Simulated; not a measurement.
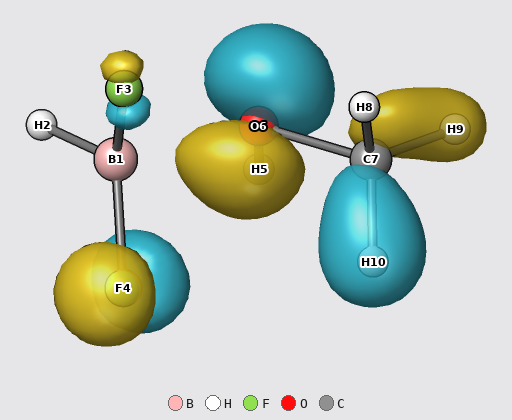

Figure 1: BF$_{2}$H···CH$_{4}$O. The HOMO−1 at ±0.2 Å⁻³ᐟ² (yellow and cyan are the two phases), seen from one side.

The reactant side of a reaction path; geometry: PBE0-D4/def2-TZVP.

Method: RKS PBE0-D4/def2-TZVPP.

```json
{"atom": "B", "x (Å)": "-0.6850", "y (Å)": "-0.0632", "z (Å)": "-1.2160"}
{"atom": "H", "x (Å)": "-0.2552", "y (Å)": "0.3069", "z (Å)": "-2.2802"}
{"atom": "F", "x (Å)": "-1.7402", "y (Å)": "0.6078", "z (Å)": "-0.6904"}
{"atom": "F", "x (Å)": "-0.7369", "y (Å)": "-1.4150", "z (Å)": "-1.0233"}
{"atom": "H", "x (Å)": "1.3946", "y (Å)": "0.0144", "z (Å)": "-0.5027"}
{"atom": "O", "x (Å)": "0.5832", "y (Å)": "0.4135", "z (Å)": "-0.1688"}
{"atom": "C", "x (Å)": "0.4025", "y (Å)": "0.0829", "z (Å)": "1.2206"}
{"atom": "H", "x (Å)": "-0.5202", "y (Å)": "0.5681", "z (Å)": "1.5258"}
{"atom": "H", "x (Å)": "1.2426", "y (Å)": "0.4806", "z (Å)": "1.7883"}
{"atom": "H", "x (Å)": "0.3147", "y (Å)": "-0.9962", "z (Å)": "1.3468"}
```

Question: Describe this orbital and give its energy.

Answer: It lies mainly on O6 (about 45 %), F4 (about 20 %), C7 (about 15 %) and H10 (about 10 %). Its energy is −10.15 eV.

Cost: the PBE0-D4/def2-TZVPP run behind this (10 atoms in its input) took 4.2 s on 4 threads of Intel Xeon at 2.5 GHz. The command was `dft run in.yaml --threads 4 --pin off --events-out ev --progress --plain --max-ram 9574MiB`. The host was shared, and the program was a development build.
